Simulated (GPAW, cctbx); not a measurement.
# Where the spherical-atom model fails for CrO₂

CrO₂ (space group P4₂/mnm, No. 136); a = 4.476 Å and c = 2.944 Å. X-ray intensities were simulated from a PBE density from GPAW (a 550 eV cutoff and 4 × 4 × 6 k-points), with known thermal motion and noise (60,000 counts for the strongest reflection, and 1.5 % on top), and then refined in cctbx with spherical atoms, as is usual. The goodness of fit tells how far the misfit exceeds the noise, for three ranges of the data; d is the spacing of the reflecting planes.

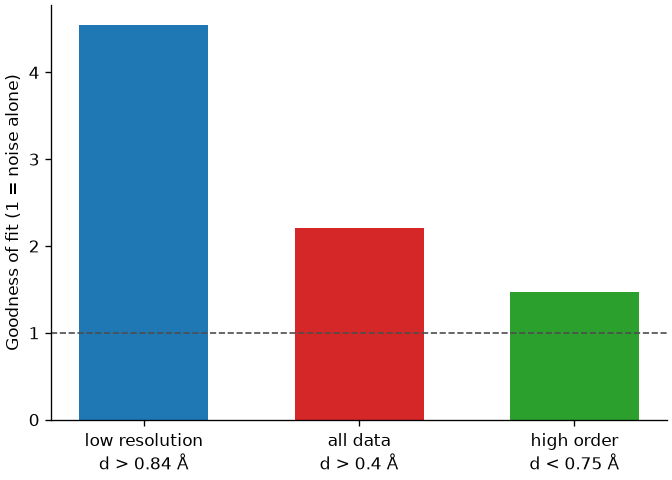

With the low-resolution data alone the goodness of fit is 4.5, with the high-order data 1.5. The shared and shifted outer electrons show at low angles; at high angles the cores do nearly all of the scattering, and they stay spherical. In all three fits the displacement parameters stay within 5 % or three standard uncertainties of the true ones.

| data | unique reflections | goodness of fit | R1 (%) |
| --- | --- | --- | --- |
| low resolution | 38 | 4.55 | 0.90 |
| all data | 292 | 2.21 | 0.78 |
| high order | 242 | 1.47 | 0.64 |

Measured cost of the runs behind these results (CrO2), on shared hosts:

| program | run | level | atoms | k-mesh | cutoff | hardware | runs | wall time |
| --- | --- | --- | --- | --- | --- | --- | --- | --- |
| GPAW | SCF and density | PBE, spin-polarised | 6 | 6×4×4 | 550 eV | 4 MPI ranks of Arm Neoverse V2 | 1 | 20 s |
| cctbx | simulated reflections | – | – | – | – | 1 thread of Arm Neoverse V2 | 1 | 0.25 s |
| cctbx | refinement | – | – | – | – | 1 thread of Arm Neoverse V2 | 3 | 0.33 to 0.35 s each |

Each time is that of one step. Some steps read the files of earlier runs, which need not all be listed here.
